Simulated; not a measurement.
**H2MoO4: density, localisation and related maps**

```tsv
atom	x (Å)	y (Å)	z (Å)
Mo	0.2863	0.0720	0.2218
O	0.1784	0.6169	1.8003
O	1.8998	-0.0939	-0.1894
O	-0.5041	1.3052	-0.9316
H	-1.0635	2.0466	-0.6721
O	-0.5749	-1.5767	0.0952
H	-0.2219	-2.3701	-0.3242
```

Geometry: PBE0-D4/def2-SVP; core potentials replace the inner electrons of Mo.

Level of theory: RKS PBE0-D4/def2-TZVP.

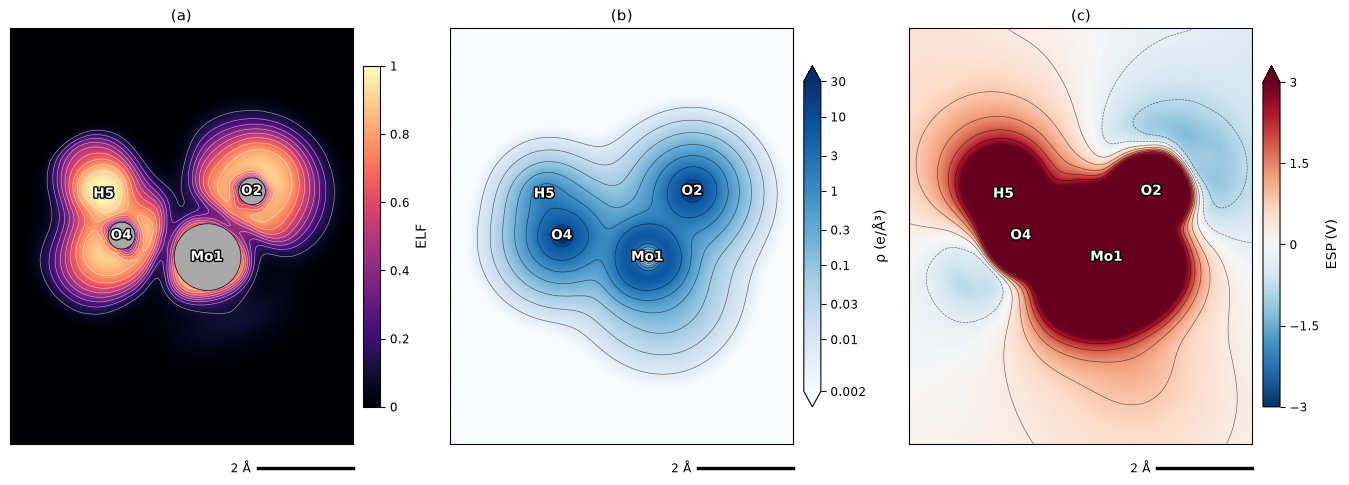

Figure 1. (a) ELF; (b) electron density; (c) molecular electrostatic potential on the plane of atoms O2, Mo1 and O4. Grey discs cover the atomic cores in the ELF map.

**Describe what can be read from this map.**

Atoms in the plane: Mo, O and H. Mo–O (1.67 Å): ρ is about 2 e/Å³ halfway; the ELF peaks at about 0.75 in the valence shell of O, 0.5 Å from its nucleus, and drops to about 0.40 between the two atoms. O–H (0.96 Å): the density is about 3.7 e/Å³ at the midpoint; the ELF climbs to about 1 towards the hydrogen, as it does in any bond to H (an ordinary covalent bond to hydrogen). Mo–O (1.86 Å): the density is about 1.2 e/Å³ at the midpoint; the ELF peaks at about 0.85 in the valence shell of O, 0.5 Å from its nucleus, and drops to about 0.30 between the two atoms. In this plane, outside the dense part of the molecule, the potential is most negative (−1.3 V) near O2.

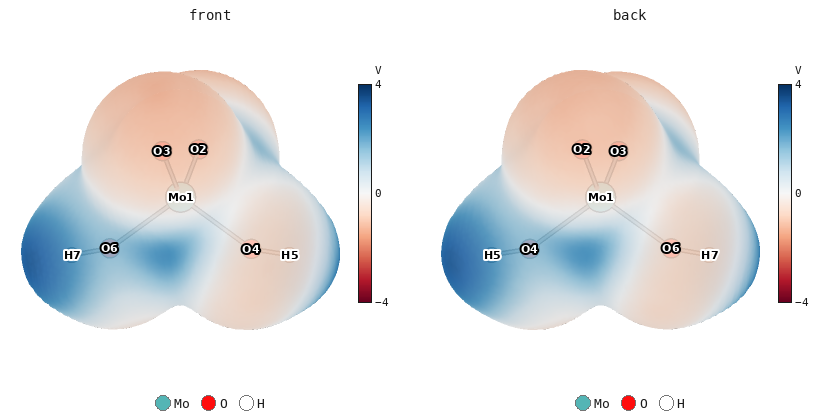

Figure 2. The molecular electrostatic potential painted on the density surface at 0.002 e/bohr³, seen from the front and from behind; red is negative and blue positive.

**Which sites attract a positive test charge, and which a negative one?**

A positive charge is drawn to the negative regions and a negative charge to the positive ones. The most negative region (about −1.3 V) lies over O2 and O3, the most positive (about +3.3 V) over H5 and H7.

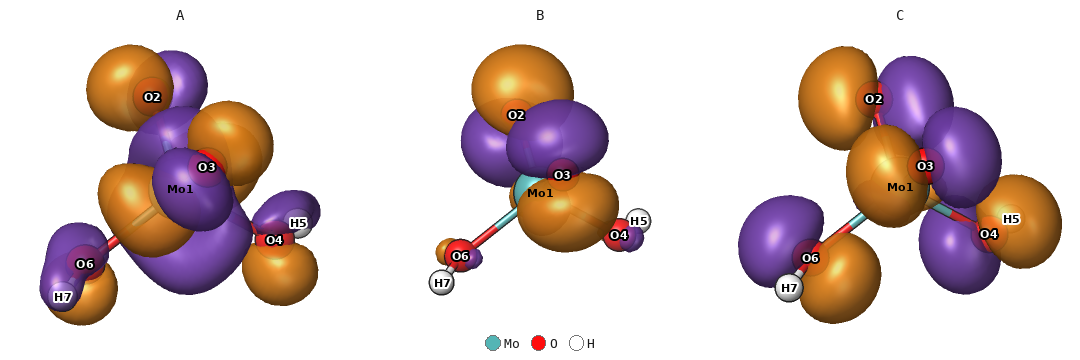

Figure 3. Three frontier orbitals at ±0.1 Å⁻³ᐟ² (orange and purple are the two phases), in no order.

**Which picture is the HOMO−1, the HOMO and the LUMO?**

C is the HOMO−1 (−9.70 eV). It lies mainly on O2 (about 25 %), O3 (about 25 %), O4 (about 20 %), O6 (about 20 %) and Mo1 (about 10 %); largely a combination of lone pairs on O2, O3, O4 and O6. B is the HOMO (−9.17 eV). By Hirshfeld shares it lies mainly on O2 (about 45 %) and O3 (about 45 %); largely a combination of lone pairs on O2 and O3. A is the LUMO (−2.15 eV). It lies mainly on Mo1 (about 60 %), O2 (about 15 %), O3 (about 15 %), O4 (about 5 %) and O6 (about 5 %).

**What is the HOMO–LUMO gap?**

7.02 eV between the orbital energies.

The PBE0-D4/def2-TZVP single point behind this (7 atoms in its input) took 1.9 s on 4 threads of Arm Neoverse V2. The command was `dft run in.yaml --threads 4 --pin off --events-out ev --progress --plain --max-ram 3916MiB`. The host was shared with other jobs. The program was a development build.
